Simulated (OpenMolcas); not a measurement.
**A workflow on C6H14S (1-hexanethiol)**

Aim: a single-point energy (HF/ANO-RCC-MB), then the energy (CASSCF(4,4)/ANO-RCC-VDZP), then the energy (CASPT2(4,4)/ANO-RCC-VDZP) of C6H14S (1-hexanethiol). 

The results are computed with OpenMolcas 26.06.

## Step 1: The molecule

The species is C6H14S (21 atoms), typed as a singlet with charge 0. SMILES: `CCCCCCS`. The shape is that of a GFN2-xTB optimisation.

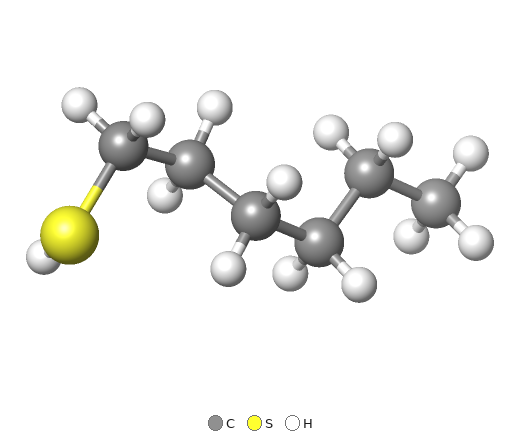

The structure, seen from a chosen angle (carbon grey, sulfur yellow, hydrogen white).

## Step 2: A single-point energy at HF/ANO-RCC-MB (DKH2) (run 1)

step1.input reads:

```
>>> EXPORT MOLCAS_PRINT=2

&GATEWAY
  Coord
  21
  angstrom
  C       -2.176400      -1.029960       2.138610
  C       -1.236150      -0.115410       1.362830
  C       -0.965130      -0.651090      -0.041540
  C       -0.121210       0.288930      -0.900770
  C        1.309650       0.448450      -0.392590
  C        2.167140       1.275190      -1.338450
  S        2.390890       0.487800      -2.973250
  H       -1.747450      -2.025240       2.233200
  H       -2.355640      -0.637560       3.137150
  H       -3.132660      -1.117530       1.627510
  H       -0.297520      -0.023500       1.912410
  H       -1.678750       0.880680       1.288820
  H       -0.465710      -1.620360       0.032040
  H       -1.922170      -0.812520      -0.543570
  H       -0.084790      -0.104820      -1.919160
  H       -0.598950       1.270460      -0.942780
  H        1.762350      -0.538570      -0.262280
  H        1.309090       0.948740       0.577950
  H        3.159190       1.453320      -0.922680
  H        1.695440       2.233100      -1.556350
  H        2.988790      -0.610120      -2.517100
  Basis=ANO-RCC-MB
  Group=NoSym

&SEWARD

&SCF
  PrOrbitals=1 1
```

The run is started by

```sh
$ export MOLCAS_MEM=1860
$ pymolcas step1.input > step1.log
```

Output:

```text
--- Start Module: gateway ---

                                              &GATEWAY

                       available to each process: 1.9 GB of memory, 1 thread

++    Symmetry information:
      ---------------------

                    Character Table for C1

                             E
                    a        1  x, y, xy, Rz, z, xz, Ry, yz, Rx, I
--

++    Basis set information:
      ----------------------

      Basis set label: C.ANO-RCC...2S1P.

      Electronic valence basis set:
      ------------------
      Associated Effective Charge   6.000000 au
      Associated Actual Charge      6.000000 au
      Nuclear Model: Point charge

[... 115 lines left out ...]
      Nuclear repulsion energy =  368.55356297
[... 40 lines left out ...]
++ Convergence information
                                   SCF        iterations: Energy and convergence statistics
[... 13 lines left out ...]
       Convergence after   9 Iterations
[... 3 lines left out ...]
 *                                             SCF/KS-DFT Program, Final results                                             *
 *                                                       Final Results                                                       *
[... 117 lines left out ...]
++    Molecular properties:
      ---------------------

      Charge (e):
                      =   -0.0000
      Dipole Moment (debye):
      Origin of the operator (angstrom)=    0.5318    0.1480   -0.7026
                   X=  3.8462E-02               Y= -1.3488E-01               Z=  1.9032E+00           Total=  1.9083E+00
      Quadrupole Moment (debye*angstrom):
      Origin of the operator (angstrom)=    0.5318    0.1480   -0.7026
                  XX= -6.1751E+01              XY= -2.1524E+00              XZ=  4.0941E+00              YY= -5.9973E+01
                  YZ=  2.0642E+00              ZZ= -6.9102E+01
      In traceless form (debye*angstrom)
                  XX=  2.7859E+00              XY= -3.2285E+00              XZ=  6.1412E+00              YY=  5.4537E+00
                  YZ=  3.0964E+00              ZZ= -8.2396E+00
--

--- Stop Module: scf /rc=_RC_ALL_IS_WELL_ ---

.##################.
.# Happy landing! #.
.##################.

    Timing: Wall=10.52 User=9.99 System=0.48
```

Wall time 11 s (1 thread of Intel Xeon Platinum 8488C (Sapphire Rapids), shared host); peak memory 0.42 GiB.

## Step 3: The energy at CASSCF(4,4)/ANO-RCC-VDZP (DKH2, RICD fitting) (run 2)

step2.input reads:

```
* C6H14S CASSCF

&gateway
  coord
  21
  angstrom
  C       -2.176400      -1.029960       2.138610
  C       -1.236150      -0.115410       1.362830
  C       -0.965130      -0.651090      -0.041540
  C       -0.121210       0.288930      -0.900770
  C        1.309650       0.448450      -0.392590
  C        2.167140       1.275190      -1.338450
  S        2.390890       0.487800      -2.973250
  H       -1.747450      -2.025240       2.233200
  H       -2.355640      -0.637560       3.137150
  H       -3.132660      -1.117530       1.627510
  H       -0.297520      -0.023500       1.912410
  H       -1.678750       0.880680       1.288820
  H       -0.465710      -1.620360       0.032040
  H       -1.922170      -0.812520      -0.543570
  H       -0.084790      -0.104820      -1.919160
  H       -0.598950       1.270460      -0.942780
  H        1.762350      -0.538570      -0.262280
  H        1.309090       0.948740       0.577950
  H        3.159190       1.453320      -0.922680
  H        1.695440       2.233100      -1.556350
  H        2.988790      -0.610120      -2.517100
  basis
  ANO-RCC-MB
  group
  NoSym

&seward

&rasscf
  fileorb
  $CurrDir/step1.ScfOrb
  alter
  1
  1 13 33
  spin
  1
  nactel
  4 0 0
  inactive
  31
  ras2
  4
  orblisting
  Nothing
>>> COPY $Project.RunFile RUNFIL1
>>> COPY $Project.RasOrb INPORB

&gateway
  coord
  21
  angstrom
  C       -2.176400      -1.029960       2.138610
  C       -1.236150      -0.115410       1.362830
  C       -0.965130      -0.651090      -0.041540
  C       -0.121210       0.288930      -0.900770
  C        1.309650       0.448450      -0.392590
  C        2.167140       1.275190      -1.338450
  S        2.390890       0.487800      -2.973250
  H       -1.747450      -2.025240       2.233200
  H       -2.355640      -0.637560       3.137150
  H       -3.132660      -1.117530       1.627510
  H       -0.297520      -0.023500       1.912410
  H       -1.678750       0.880680       1.288820
  H       -0.465710      -1.620360       0.032040
  H       -1.922170      -0.812520      -0.543570
  H       -0.084790      -0.104820      -1.919160
  H       -0.598950       1.270460      -0.942780
  H        1.762350      -0.538570      -0.262280
  H        1.309090       0.948740       0.577950
  H        3.159190       1.453320      -0.922680
  H        1.695440       2.233100      -1.556350
  H        2.988790      -0.610120      -2.517100
  basis
  ANO-RCC-VDZP
  group
  NoSym
  ricd

&seward
>>> COPY $Project.RunFile RUNFIL2

&expbas

&rasscf
  fileorb
  $Project.ExpOrb
  spin
  1
  nactel
  4 0 0
  inactive
  31
  ras2
  4
  orblisting
  Nothing
  orbappear
  Compact
```

The run is started by

```sh
$ export MOLCAS_MEM=1860
$ pymolcas step2.input > step2.log
```

Output:

```text
--- Start Module: gateway ---

                                              &GATEWAY

                       available to each process: 1.9 GB of memory, 1 thread

++    Symmetry information:
      ---------------------

                    Character Table for C1

                             E
                    a        1  x, y, xy, Rz, z, xz, Ry, yz, Rx, I
--

++    Basis set information:
      ----------------------

      Basis set label: C.ANO-RCC...2S1P.

      Electronic valence basis set:
      ------------------
      Associated Effective Charge   6.000000 au
      Associated Actual Charge      6.000000 au
      Nuclear Model: Point charge

[... 195 lines left out ...]
      Molecular orbital  33 of symmetry 1 MO space 2  weight is    0.050916
[... 18 lines left out ...]
      conf/sym  1111     Coeff  Weight
[... 27 lines left out ...]
      Final state energy(ies):
[... 105 lines left out ...]
      Spin density orbitals for root   1 are written to the SPDORB.1 file
[... 265 lines left out ...]
      printout of CI-coefficients larger than  0.05 for root  1
[... 15 lines left out ...]
++    Final optimization conditions:
[... 51 lines left out ...]
      Dipole Moment (debye):
[... 63 lines left out ...]
--

      Average orbitals are written to the RASORB file
      Natural orbitals for root   1 are written to the RASORB.1 file
      Spin density orbitals for root   1 are written to the SPDORB.1 file

--- Stop Module: rasscf /rc=_RC_ALL_IS_WELL_ ---
--- Module rasscf spent 20 seconds ---

.##################.
.# Happy landing! #.
.##################.

    Timing: Wall=41.98 User=40.54 System=1.24
```

It took 42 s on 1 thread of Intel Xeon Platinum 8488C (Sapphire Rapids), shared host; peak memory 0.42 GiB.

## Step 4: The energy at CASPT2(4,4)/ANO-RCC-VDZP (DKH2, RICD fitting, ipea shift 0.25 Eh, pt2 variant SS) (run 3)

step3.inp reads:

```
>>> EXPORT MOLCAS_PRINT=2

&GATEWAY
 Coord
 21
 angstrom
 C       -2.176400      -1.029960       2.138610
 C       -1.236150      -0.115410       1.362830
 C       -0.965130      -0.651090      -0.041540
 C       -0.121210       0.288930      -0.900770
 C        1.309650       0.448450      -0.392590
 C        2.167140       1.275190      -1.338450
 S        2.390890       0.487800      -2.973250
 H       -1.747450      -2.025240       2.233200
 H       -2.355640      -0.637560       3.137150
 H       -3.132660      -1.117530       1.627510
 H       -0.297520      -0.023500       1.912410
 H       -1.678750       0.880680       1.288820
 H       -0.465710      -1.620360       0.032040
 H       -1.922170      -0.812520      -0.543570
 H       -0.084790      -0.104820      -1.919160
 H       -0.598950       1.270460      -0.942780
 H        1.762350      -0.538570      -0.262280
 H        1.309090       0.948740       0.577950
 H        3.159190       1.453320      -0.922680
 H        1.695440       2.233100      -1.556350
 H        2.988790      -0.610120      -2.517100
 Basis=ANO-RCC-VDZP
 Group=NoSym
 RICD

&SEWARD

&RASSCF
 FileOrb=$CurrDir/step2.RasOrb
 Spin=1
 Nactel=4 0 0
 Inactive=31
 Ras2=4
 OrbListing=Nothing
 OrbAppear=Compact

&CASPT2
 Imaginary=0.2
```

The run is started by

```sh
$ export MOLCAS_MEM=1860
$ pymolcas step3.inp > step3.log
```

Output:

```text
--- Start Module: gateway ---

                                              &GATEWAY

                       available to each process: 1.9 GB of memory, 1 thread

++    Symmetry information:
      ---------------------

                    Character Table for C1

                             E
                    a        1  x, y, xy, Rz, z, xz, Ry, yz, Rx, I
--

++    Basis set information:
      ----------------------

      Basis set label: C.ANO-RCC...3S2P1D.

      Electronic valence basis set:
      ------------------
      Associated Effective Charge   6.000000 au
      Associated Actual Charge      6.000000 au
      Nuclear Model: Point charge

[... 189 lines left out ...]
                                         RASSCF iterations: Energy and convergence statistics
[... 19 lines left out ...]
      printout of CI-coefficients larger than  0.05 for root  1
[... 8 lines left out ...]
      Natural orbitals and occupation numbers for root  1
[... 10 lines left out ...]
      RASSCF energy for state  1                   -634.18985476
[... 13 lines left out ...]
      Von Neumann Entropy (Root   1) =  0.17725
[... 101 lines left out ...]
      Spin density orbitals for root   1 are written to the SPDORB.1 file
[... 93 lines left out ...]
  FINAL CASPT2 RESULT:
[... 7 lines left out ...]
      Reference weight:           0.73889
[... 1 line left out ...]
      Contributions to the CASPT2 correlation energy
      Active & Virtual Only:         -0.0249845598
      One Inactive Excited:          -0.0926469142
      Two Inactive Excited:          -0.8803481800

++ Denominators, etc.
--------------------------------------------------------------------------------------------------------------
 Report on small energy denominators, large coefficients, and large energy contributions.
CASE  SYMM ACTIVE-MIX  NON-ACTIVE INDICES          DENOMINATOR     RHS VALUE       COEFFICIENT     CONTRIBUTION
--

   (Skipping property calculation,
    use PROP keyword to activate)
--

  Total CASPT2 energies:
::    CASPT2 Root  1     Total energy:   -635.19332206

  A NEW JOBIPH FILE NAMED 'JOBMIX' IS PREPARED.
********************************************************************************
--- Stop Module: caspt2 /rc=_RC_ALL_IS_WELL_ ---
--- Module caspt2 spent 12 seconds ---

.##################.
.# Happy landing! #.
.##################.

    Timing: Wall=33.05 User=29.98 System=3.00
```

Run time: 33 s. Hardware: 1 thread of Intel Xeon Platinum 8488C (Sapphire Rapids), shared host; peak memory 0.28 GiB.

## Step 5: Outcome

```
                                                       quantity          value
                             run 1, HF/ANO-RCC-MB: total energy  -633.73977 Eh
                            run 1, HF/ANO-RCC-MB: dipole moment         1.91 D
                              run 1, HF/ANO-RCC-MB: HOMO energy      -10.55 eV
                              run 1, HF/ANO-RCC-MB: LUMO energy        7.05 eV
                            run 1, HF/ANO-RCC-MB: HOMO–LUMO gap       17.60 eV
                  run 2, CASSCF(4,4)/ANO-RCC-VDZP: total energy  -634.18985 Eh
run 2, CASSCF(4,4)/ANO-RCC-VDZP: dipole moment (CASSCF density)         1.68 D
                  run 3, CASPT2(4,4)/ANO-RCC-VDZP: total energy  -635.19332 Eh
run 3, CASPT2(4,4)/ANO-RCC-VDZP: dipole moment (CASSCF density)         1.68 D
```
